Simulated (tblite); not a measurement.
Saddle-point search, with input and output: C3HF3N2

C3HF3N2, computed with GFN2-xTB saddle search (eigenvector following) and harmonic vibrations, gas phase (tblite 0.8.0).

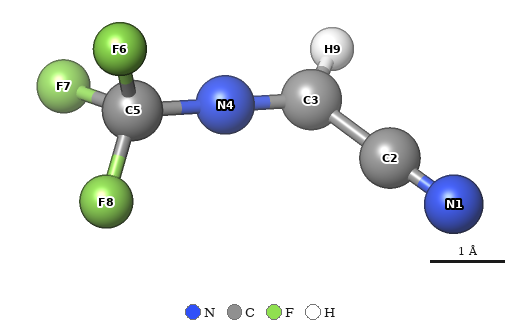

**Figure 1.** The input geometry (ball-and-stick view, seen at a tilt; atoms are numbered from 1 in the order of the input).

Key numbers

| quantity | value |
| --- | --- |
| outcome | converged |
| total energy | −731.4890 eV |
| point group | C1 |
| hardware | 1 CPU thread, shared host |
| wall time | 2.1 s |
| peak memory | 0.19 GiB |

Input file
```
{"job": {"xc": "GFN2-xTB", "basis": "xTB", "kind": "saddle"}, "charge": 0, "multiplicity": 1}
N      2.817617    -1.438518    -0.327076
C      2.044972    -0.607406    -0.178495
C      1.095858     0.447044     0.008502
N     -0.131736     0.251551     0.035171
C     -1.454059     0.032799     0.071313
F     -1.848084    -0.263546     1.313639
F     -2.184627     1.103152    -0.325801
F     -1.864669    -0.974804    -0.728902
H      1.524728     1.449730     0.131650
```

The first line tells a small driver script what to run in tblite; the rest is the geometry in Å.

Launched with:
```bash
OMP_NUM_THREADS=1 python <driver script> task.json out
```

What the program printed
```
step      E/eV     max force
  0    -731.48885   0.0228
  1    -731.48888   0.0711
  2    -731.48895   0.0120
  3    -731.48885   0.0553
  4    -731.48897   0.0071
  5    -731.48897   0.0192
  6    -731.48899   0.0000
lowest wavenumbers (cm-1): -282.0 17.2 119.8 133.8 289.9 346.7
```

Trajectory as extended XYZ (Å, eV, eV/Å), 7 frames, from step=0 to step=6
```
9
Properties=species:S:1:pos:R:3:forces:R:3 step=0 energy=-731.48885
N     2.8176   -1.4385   -0.3271    0.0120   0.0030   0.0010
C     2.0450   -0.6074   -0.1785   -0.0080  -0.0050  -0.0020
C     1.0959    0.4470    0.0085   -0.0010  -0.0040  -0.0020
N    -0.1317    0.2516    0.0352   -0.0050   0.0220   0.0030
C    -1.4541    0.0328    0.0713   -0.0030   0.0040   0.0010
F    -1.8481   -0.2635    1.3136   -0.0040  -0.0020  -0.0010
F    -2.1846    1.1032   -0.3258   -0.0160  -0.0060   0.0000
F    -1.8647   -0.9748   -0.7289    0.0090   0.0000   0.0010
H     1.5247    1.4497    0.1316    0.0160  -0.0120  -0.0010
9
Properties=species:S:1:pos:R:3:forces:R:3 step=1 energy=-731.48888
N     2.8297   -1.4396   -0.2746   -0.0490   0.0510   0.0070
C     2.0461   -0.6128   -0.1587    0.0360  -0.0320  -0.0040
C     1.0936    0.4459   -0.0115    0.0130   0.0010  -0.0010
N    -0.1337    0.2499    0.0234   -0.0120   0.0020   0.0000
C    -1.4564    0.0343    0.0723   -0.0110   0.0010   0.0000
F    -1.8330   -0.3088    1.3091    0.0010   0.0090  -0.0370
F    -2.1986    1.1192   -0.2696    0.0230  -0.0400   0.0130
F    -1.8734   -0.9403   -0.7633    0.0050   0.0300   0.0260
H     1.5255    1.4522    0.0727   -0.0060  -0.0210  -0.0030
9
Properties=species:S:1:pos:R:3:forces:R:3 step=2 energy=-731.48895
N     2.8306   -1.4335   -0.3041    0.0070  -0.0070   0.0000
C     2.0468   -0.6105   -0.1698   -0.0040   0.0020   0.0000
C     1.0939    0.4434   -0.0006   -0.0030   0.0000   0.0000
N    -0.1332    0.2461    0.0308    0.0030  -0.0010   0.0000
C    -1.4568    0.0345    0.0724    0.0030   0.0000  -0.0010
F    -1.8451   -0.2816    1.3114   -0.0010  -0.0030   0.0100
F    -2.1902    1.1120   -0.3006   -0.0060   0.0100  -0.0030
F    -1.8715   -0.9575   -0.7435   -0.0010  -0.0070  -0.0060
H     1.5254    1.4471    0.1041    0.0010   0.0050   0.0000
9
Properties=species:S:1:pos:R:3:forces:R:3 step=3 energy=-731.48885
N     2.8287   -1.4422   -0.2576   -0.0330   0.0340   0.0040
C     2.0457   -0.6137   -0.1520    0.0190  -0.0130  -0.0020
C     1.0935    0.4470   -0.0180    0.0130   0.0030   0.0000
N    -0.1337    0.2515    0.0223   -0.0090   0.0030  -0.0030
C    -1.4560    0.0340    0.0732   -0.0160   0.0000   0.0030
F    -1.8291   -0.3253    1.3068    0.0020   0.0120  -0.0450
F    -2.2014    1.1231   -0.2510    0.0260  -0.0470   0.0130
F    -1.8732   -0.9291   -0.7748    0.0050   0.0330   0.0300
H     1.5254    1.4546    0.0511   -0.0080  -0.0260  -0.0020
9
Properties=species:S:1:pos:R:3:forces:R:3 step=4 energy=-731.48897
N     2.8304   -1.4351   -0.2955    0.0050  -0.0050   0.0000
C     2.0466   -0.6111   -0.1667   -0.0030   0.0030   0.0000
C     1.0938    0.4441   -0.0038   -0.0010   0.0000   0.0000
N    -0.1334    0.2471    0.0291    0.0010   0.0000   0.0000
C    -1.4566    0.0344    0.0725    0.0010   0.0000   0.0000
F    -1.8421   -0.2895    1.3106    0.0000  -0.0010   0.0050
F    -2.1923    1.1140   -0.2916   -0.0030   0.0050  -0.0010
F    -1.8719   -0.9523   -0.7492   -0.0010  -0.0030  -0.0030
H     1.5254    1.4483    0.0946    0.0010   0.0030   0.0000
9
Properties=species:S:1:pos:R:3:forces:R:3 step=5 energy=-731.48897
N     2.8294   -1.4397   -0.2695   -0.0130   0.0140   0.0020
C     2.0460   -0.6127   -0.1566    0.0090  -0.0070  -0.0010
C     1.0936    0.4460   -0.0136    0.0040   0.0010   0.0000
N    -0.1336    0.2500    0.0245   -0.0030   0.0010  -0.0010
C    -1.4562    0.0342    0.0730   -0.0040   0.0000   0.0010
F    -1.8334   -0.3139    1.3077    0.0010   0.0030  -0.0130
F    -2.1982    1.1200   -0.2637    0.0080  -0.0130   0.0040
F    -1.8729   -0.9362   -0.7665    0.0020   0.0100   0.0090
H     1.5254    1.4523    0.0647   -0.0020  -0.0080  -0.0010
9
Properties=species:S:1:pos:R:3:forces:R:3 step=6 energy=-731.48899
N     2.8295   -1.4390   -0.2717    0.0000   0.0000   0.0000
C     2.0461   -0.6125   -0.1574    0.0000   0.0000   0.0000
C     1.0936    0.4457   -0.0128    0.0000   0.0000   0.0000
N    -0.1336    0.2497    0.0249    0.0000   0.0000   0.0000
C    -1.4563    0.0342    0.0730    0.0000   0.0000   0.0000
F    -1.8343   -0.3118    1.3076    0.0000   0.0000   0.0000
F    -2.1974    1.1193   -0.2659    0.0000   0.0000   0.0000
F    -1.8730   -0.9373   -0.7648    0.0000   0.0000   0.0000
H     1.5253    1.4517    0.0671    0.0000   0.0000   0.0000
```

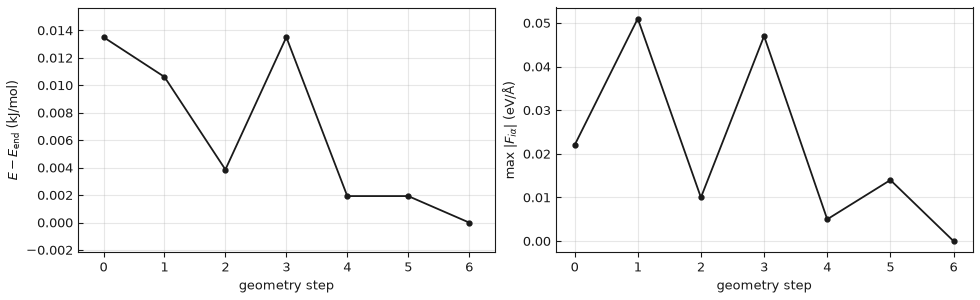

**Figure 2.** Progress of the saddle-point search, step by step (steps are counted from 0).

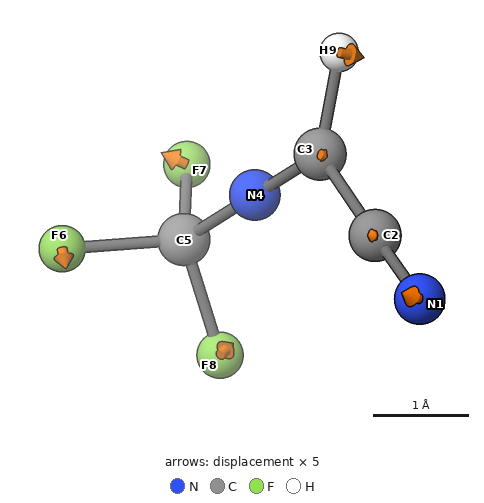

**Figure 3.** The starting structure with the displacements as orange arrows, magnified 5 times (ball-and-stick view, seen at a tilt). The two geometries are laid on each other by the best rigid fit. After 6 geometry steps the energy has fallen by 0.01 kJ/mol. The largest force component goes from 0.022 to under 0.0001 eV/Å. The atom that moves furthest after the best rigid fit is H9 (0.064 Å). By element the largest moves are H 0.064 Å, F 0.063 Å, N 0.057 Å, C 0.022 Å. (Atoms are counted from 1 in the order of the input.)

Hardware used: one thread of Arm Neoverse N1. The machine was shared with other jobs.
